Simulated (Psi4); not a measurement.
# ZrClF3: single-point calculation

- system: ZrClF3
- method: MP2/def2-QZVPP, RHF, core potentials def2 (Psi4 1.11)

The geometry was optimised with PBE0/def2-TZVP.

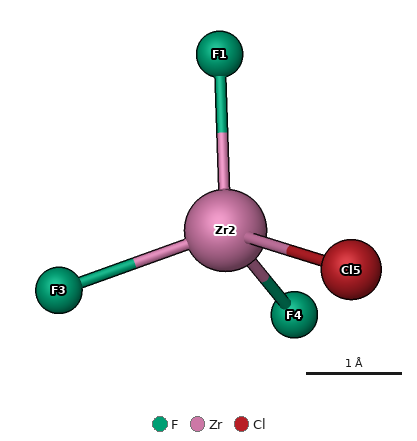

*The structure (ball-and-stick view, seen at a tilt; atoms are numbered from 1 in the order of the input). Sticks mark near contacts.*

Bond lengths as drawn: Cl–Zr 2.34 Å and F–Zr 1.89 Å.

**Results in brief**

- outcome: converged
- total energy: −806.306329 hartree
- SCF energy: −804.879203 hartree
- MP2 energy: −806.306329 hartree
- correlation energy: −1.427126 hartree
- basis functions: 322
- HOMO of the SCF reference: −13.38 eV
- LUMO of the SCF reference: 1.04 eV
- hardware: 2 threads of AMD EPYC (Zen 5), 32 GiB of memory available, shared host
- wall time: 6 s (CPU time 14 s)
- peak memory: 1 GiB

**The input (calc.dat)**
```
memory 4.4 GB

molecule mol {
  0 1
  F     -0.687379    -0.634571     1.658821
  Zr     0.045128    -0.153903    -0.013222
  F      1.864549    -0.651438    -0.054306
  F     -0.870751    -1.080145    -1.378760
  Cl    -0.161122     2.153265    -0.340239
  symmetry c1
}

set globals {
  basis def2-QZVPP
  reference rhf
  scf_type df
  num_frozen_docc 8
}

result, w = energy("mp2", return_wfn=True)
```

Launch command:
```bash
psi4 -i calc.dat -o calc.out -n 2
```

**The program's output**
```
Psi4 1.11 release

   => Loading Basis Set <=

    Name: DEF2-QZVPP
    Role: ORBITAL
    Keyword: BASIS

    !!!  WARNING: ECP capability is in beta. Please check occupations closely.  !!!

         ---------------------------------------------------------
                                   SCF
                              RHF Reference
                        2 Threads,   4196 MiB Core
         ---------------------------------------------------------

  ==> Geometry <==

    Molecular point group: c1
    Full point group: C1

    Geometry (in Angstrom), charge = 0, multiplicity = 1:

       Center              X                  Y                   Z               Mass
    ------------   -----------------  -----------------  -----------------  -----------------
         F           -0.710716924654    -0.725336760183     1.707193809497    18.998403162730
         ZR           0.021790075346    -0.244668760183     0.035150809497    89.904697700000
         F            1.841211075346    -0.742203760183    -0.005933190503    18.998403162730
         F           -0.894088924654    -1.170910760183    -1.330387190503    18.998403162730
         CL          -0.184459924654     2.062499239817    -0.291866190503    34.968852682000

  Running in c1 symmetry.

  Rotational constants: A =      0.09397  B =      0.05749  C =      0.05740 [cm^-1]
  Rotational constants: A =   2817.29017  B =   1723.42977  C =   1720.83483 [MHz]
  Nuclear repulsion =  248.833259504254585

  Charge       = 0
  Multiplicity = 1
  Electrons    = 56
  Nalpha       = 28
  Nbeta        = 28

  ==> Algorithm <==

  SCF Algorithm Type is DF.
  DIIS enabled.
  MOM disabled.
  Fractional occupation disabled.
  Guess Type is SAD.
  Energy threshold   = 1.00e-08
  Density threshold  = 1.00e-08
  Integral threshold = 1.00e-12

  ==> Primary Basis <==

  Basis Set: DEF2-QZVPP
    Blend: DEF2-QZVPP
    Number of shells: 94
    Number of basis functions: 322
    Number of Cartesian functions: 408
    Spherical Harmonics?: true
    Max angular momentum: 4

  Core potential: DEF2-QZVPP
    Number of shells: 4
    Number of ECP primitives: 14
    Number of ECP core electrons: 28
    Max angular momentum: 3

   => Loading Basis Set <=

    Name: (DEF2-QZVPP AUX)
    Role: JKFIT
    Keyword: DF_BASIS_SCF

  ==> Integral Setup <==

  DFHelper Memory: AOs need 0.449 GiB; user supplied 3.073 GiB.
  SCF_SUBTYPE=INCORE selected. In-core MEM_DF algorithm will be used.
  Using in-core AOs.

  ==> MemDFJK: Density-Fitted J/K Matrices <==

    J tasked:                   Yes
    K tasked:                   Yes
    wK tasked:                   No
    Memory [MiB]:              3147
    Algorithm:                 Core
    Schwarz Cutoff:           1E-12
    Mask sparsity (%):      12.6963
    Fitting Condition:        1E-10

   => Auxiliary Basis Set <=

  Basis Set: (DEF2-QZVPP AUX)
    Blend: DEF2-UNIVERSAL-JKFIT
    Number of shells: 162
    Number of basis functions: 614
    Number of Cartesian functions: 818
    Spherical Harmonics?: true
    Max angular momentum: 6

  Minimum eigenvalue in the overlap matrix is 5.7402710197E-04.
  Reciprocal condition number of the overlap matrix is 9.8530565422E-05.
    Using symmetric orthogonalization.

  ==> Pre-Iterations <==

  SCF Guess: Superposition of Atomic Densities via on-the-fly atomic UHF (no occupation information).

   -------------------------
    Irrep   Nso     Nmo
   -------------------------
     A        322     322
   -------------------------
    Total     322     322
   -------------------------

  ==> Iterations <==

                           Total Energy        Delta E     RMS |[F,P]|

   @DF-RHF iter SAD:  -803.03745118056111   -8.03037e+02   0.00000e+00
   @DF-RHF iter   1:  -804.62049658351236   -1.58305e+00   2.57973e-03 ADIIS/DIIS
   @DF-RHF iter   2:  -804.73862437907019   -1.18128e-01   2.15717e-03 ADIIS/DIIS
   @DF-RHF iter   3:  -804.87573855336086   -1.37114e-01   1.63962e-04 ADIIS/DIIS
   @DF-RHF iter   4:  -804.87866875823261   -2.93020e-03   6.01600e-05 DIIS
   @DF-RHF iter   5:  -804.87914124882354   -4.72491e-04   1.86754e-05 DIIS
   @DF-RHF iter   6:  -804.87919766549680   -5.64167e-05   5.96322e-06 DIIS
   @DF-RHF iter   7:  -804.87920237222647   -4.70673e-06   2.29814e-06 DIIS
   @DF-RHF iter   8:  -804.87920293259128   -5.60365e-07   8.22798e-07 DIIS
   @DF-RHF iter   9:  -804.87920297754340   -4.49521e-08   1.75205e-07 DIIS
   @DF-RHF iter  10:  -804.87920298083679   -3.29339e-09   4.67439e-08 DIIS
   @DF-RHF iter  11:  -804.87920298113738   -3.00588e-10   1.40799e-08 DIIS
   @DF-RHF iter  12:  -804.87920298116694   -2.95586e-11   4.35525e-09 DIIS
  Energy and wave function converged.

  ==> Post-Iterations <==

    Orbital Energies [Eh]
    ---------------------

    Doubly Occupied:

       1A   -104.840998     2A    -26.296448     3A    -26.296282
       4A    -26.296217     5A    -10.568355     6A     -8.034806
       7A     -8.034182     8A     -8.034182     9A     -2.664353
      10A     -1.711225    11A     -1.711130    12A     -1.667020
      13A     -1.541343    14A     -1.494364    15A     -1.494157
      16A     -1.087309    17A     -0.697457    18A     -0.697330
      19A     -0.689003    20A     -0.676502    21A     -0.676450
      22A     -0.660636    23A     -0.650898    24A     -0.649489
      25A     -0.649459    26A     -0.531449    27A     -0.491583
      28A     -0.491567

    Virtual:

      29A      0.038124    30A      0.047053    31A      0.049562
      32A      0.049643    33A      0.083551    34A      0.083771
      35A      0.094173    36A      0.110492    37A      0.110567
      38A      0.161109    39A      0.161175    40A      0.168710
      41A      0.178531    42A      0.178609    43A      0.178915
      44A      0.205932    45A      0.230504    46A      0.230530
      47A      0.305653    48A      0.335525    49A      0.335534
      50A      0.408433    51A      0.408561    52A      0.425629
      53A      0.454447    54A      0.480590    55A      0.480759
      56A      0.502837    57A      0.511936    58A      0.546680
      59A      0.546952    60A      0.548525    61A      0.548781
      62A      0.567334    63A      0.572112    64A      0.572235
      65A      0.582646    66A      0.607883    67A      0.610846
      68A      0.610980    69A      0.670049    70A      0.672850
      71A      0.673111    72A      0.689751    73A      0.704510
      74A      0.704750    75A      0.746644    76A      0.746704
      77A      0.822456    78A      0.871678    79A      0.872812
      80A      0.969505    81A      0.970372    82A      0.989727
      83A      1.089603    84A      1.097125    85A      1.114521
      86A      1.134260    87A      1.134620    88A      1.144649
      89A      1.145115    90A      1.239261    91A      1.239376
      92A      1.281551    93A      1.296866    94A      1.297001
      95A      1.298314    96A      1.326563    97A      1.326731
      98A      1.338100    99A      1.403577   100A      1.442903
     101A      1.442952   102A      1.492864   103A      1.493073
     104A      1.508458   105A      1.508655   106A      1.534609
     107A      1.543112   108A      1.584485   109A      1.607860
     110A      1.700700   111A      1.701033   112A      1.737205
     113A      1.738558   114A      1.800407   115A      1.810469
     116A      1.811420   117A      1.822566   118A      1.856168
     119A      1.856756   120A      1.859487   121A      1.939961
     122A      1.967269   123A      2.002514   124A      2.002734
     125A      2.026907   126A      2.027288   127A      2.032283
     128A      2.051999   129A      2.052717   130A      2.068535
     131A      2.069332   132A      2.151878   133A      2.152287
     134A      2.180264   135A      2.246617   136A      2.247985
     137A      2.293441   138A      2.377284   139A      2.379936
     140A      2.380473   141A      2.534814   142A      2.554881
     143A      2.555309   144A      2.624341   145A      2.640933
     146A      2.642371   147A      2.657744   148A      2.694151
     149A      2.764475   150A      2.765140   151A      2.854180
     152A      3.157924   153A      3.177747   154A      3.178161
     155A      3.367372   156A      3.454730   157A      3.455000
     158A      3.530977   159A      3.608654   160A      3.608749
     161A      3.677556   162A      3.677662   163A      3.782711
     164A      3.782763   165A      3.848594   166A      3.943047
     167A      3.943050   168A      3.945627   169A      3.954186
     170A      3.970905   171A      3.989373   172A      3.989499
     173A      4.148989   174A      4.149063   175A      4.317506
     176A      4.323908   177A      4.333287   178A      4.367185
     179A      4.367292   180A      4.411781   181A      4.412095
     182A      4.473383   183A      4.474173   184A      4.480850
     185A      4.513860   186A      4.541978   187A      4.542630
     188A      4.543108   189A      4.559264   190A      4.559437
     191A      4.588595   192A      4.608228   193A      4.609137
     194A      4.623032   195A      4.667099   196A      4.667636
     197A      4.762189   198A      4.830462   199A      4.831492
     200A      4.880536   201A      4.880991   202A      4.951758
     203A      5.024784   204A      5.025226   205A      5.110382
     206A      5.111140   207A      5.172918   208A      5.234196
     209A      5.493208   210A      5.494902   211A      5.547266
     212A      5.548250   213A      5.586097   214A      5.691313
     215A      5.692404   216A      5.869876   217A      5.870449
     218A      5.887937   219A      6.036630   220A      6.036938
     221A      6.084979   222A      6.085328   223A      6.120740
     224A      6.153840   225A      6.913801   226A      6.918736
     227A      6.919340   228A      7.014073   229A      7.014447
     230A      7.042272   231A      7.579169   232A      7.709266
     233A      7.710978   234A      8.926111   235A      9.528692
     236A      9.532259   237A     10.096604   238A     11.310668
     239A     11.310720   240A     11.435739   241A     11.435794
     242A     11.559772   243A     11.970795   244A     11.970811
     245A     11.973187   246A     11.975893   247A     11.975951
     248A     11.976789   249A     11.979073   250A     11.979078
     251A     11.980588   252A     11.980635   253A     11.980671
     254A     11.982134   255A     11.988348   256A     11.988399
     257A     11.988531   258A     11.989076   259A     11.989129
     260A     11.989198   261A     11.998861   262A     11.998979
     263A     12.007720   264A     12.019824   265A     12.019963
     266A     12.047390   267A     12.092700   268A     12.093200
     269A     12.102267   270A     15.260235   271A     15.271722
     272A     15.271815   273A     15.277385   274A     15.277587
     275A     15.294278   276A     15.296463   277A     15.304483
     278A     15.309633   279A     15.310062   280A     15.334067
     281A     15.334433   282A     15.420538   283A     15.420993
     284A     15.470064   285A     15.489352   286A     15.489607
     287A     15.564164   288A     15.564353   289A     15.601584
     290A     15.605240   291A     15.890896   292A     15.891935
     293A     15.993756   294A     16.576172   295A     16.606699
     296A     16.607369   297A     16.624025   298A     16.701402
     299A     16.702102   300A     16.832995   301A     16.833460
     302A     16.841651   303A     16.934797   304A     16.935097
     305A     16.990835   306A     17.090477   307A     17.265955
     308A     17.266378   309A     22.681255   310A     29.688769
     311A     43.288426   312A     43.288452   313A     43.316905
     314A     55.401095   315A     55.402084   316A     55.520583
     317A     75.025016   318A    100.114473   319A    288.586417
     320A    288.587573   321A    288.736959   322A    530.274365

    Final Occupation by Irrep:
              A
    DOCC [    28 ]
    NA   [    28 ]
    NB   [    28 ]

  @DF-RHF Final Energy:  -804.87920298116694

   => Energetics <=

    Nuclear Repulsion Energy =            248.8332595042545847
    One-Electron Energy =               -1628.7565377809721667
    Two-Electron Energy =                 575.0440752955506696
    Total Energy =                       -804.8792029811669408

Computation Completed

Properties will be evaluated at   0.000000,   0.000000,   0.000000 [a0]

Properties computed using the SCF density matrix

 Multipole Moments:

 ------------------------------------------------------------------------------------
     Multipole            Electronic (a.u.)      Nuclear  (a.u.)        Total (a.u.)
 ------------------------------------------------------------------------------------

 L = 1.  Multiply by 2.5417464519 to convert [e a0] to [Debye]
 Dipole X            :          1.4137548           -1.4110411            0.0027137
 Dipole Y            :        -15.8647906           15.8366616           -0.0281289
 Dipole Z            :          2.2789433           -2.2715541            0.0073892
 Magnitude           :                                                    0.0292096

 ------------------------------------------------------------------------------------

	total time  =          4 seconds =       0.07 minutes

  //>>>>>>>>>>>>>>>>>>>>>>>>>>>>>>>>>>>//
  //               DFMP2               //
  //<<<<<<<<<<<<<<<<<<<<<<<<<<<<<<<<<<<//

   => Loading Basis Set <=

    Name: (DEF2-QZVPP AUX)
    Role: RIFIT
    Keyword: DF_BASIS_MP2

	 --------------------------------------------------------
	                          DF-MP2
	      2nd-Order Density-Fitted Moller-Plesset Theory
	              RMP2 Wavefunction,   2 Threads

	 --------------------------------------------------------

   => Auxiliary Basis Set <=

  Basis Set: (DEF2-QZVPP AUX)
    Blend: DEF2-QZVPP-RI
    Number of shells: 186
    Number of basis functions: 842
    Number of Cartesian functions: 1186
    Spherical Harmonics?: true
    Max angular momentum: 6

	 --------------------------------------------------------
	                 NBF =   322, NAUX =   842
	 --------------------------------------------------------
	   CLASS    FOCC     OCC    AOCC    AVIR     VIR    FVIR
	   PAIRS       8      28      20     294     294       0
	 --------------------------------------------------------

	-----------------------------------------------------------
	 ==================> DF-MP2 Energies <====================
	-----------------------------------------------------------
	 Reference Energy          =    -804.8792029811669408 [Eh]
	 Singles Energy            =      -0.0000000000000000 [Eh]
	 Same-Spin Energy          =      -0.3768688308344954 [Eh]
	 Opposite-Spin Energy      =      -1.0502574442030808 [Eh]
	 Correlation Energy        =      -1.4271262750375762 [Eh]
	 Total Energy              =    -806.3063292562045490 [Eh]
	-----------------------------------------------------------
	 ================> DF-SCS-MP2 Energies <==================
	-----------------------------------------------------------
	 SCS Same-Spin Scale       =       0.3333333333333333 [-]
	 SCS Opposite-Spin Scale   =       1.2000000000000000 [-]
	 SCS Same-Spin Energy      =      -0.1256229436114984 [Eh]
	 SCS Opposite-Spin Energy  =      -1.2603089330436970 [Eh]
	 SCS Correlation Energy    =      -1.3859318766551953 [Eh]
	 SCS Total Energy          =    -806.2651348578220905 [Eh]
	-----------------------------------------------------------

	total time  =          2 seconds =       0.03 minutes

    Psi4 run time: 0:00:05.27
```

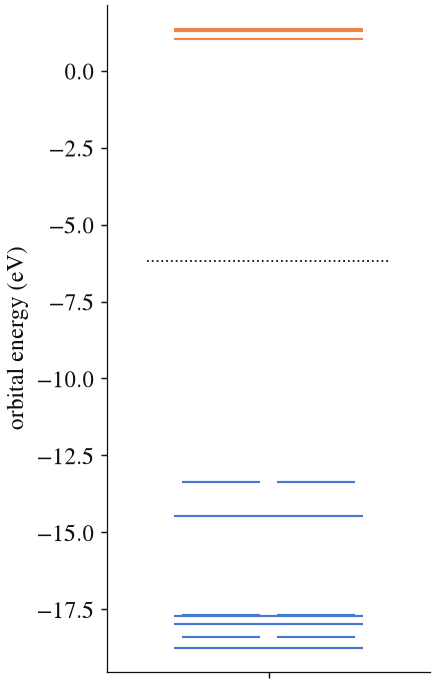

*Orbital energies near the frontier (SCF reference); the dotted line parts filled from empty levels, and levels within 0.02 eV of each other stand side by side.*

Highest filled −13.38 eV, lowest empty 1.04 eV, 14.42 eV apart.
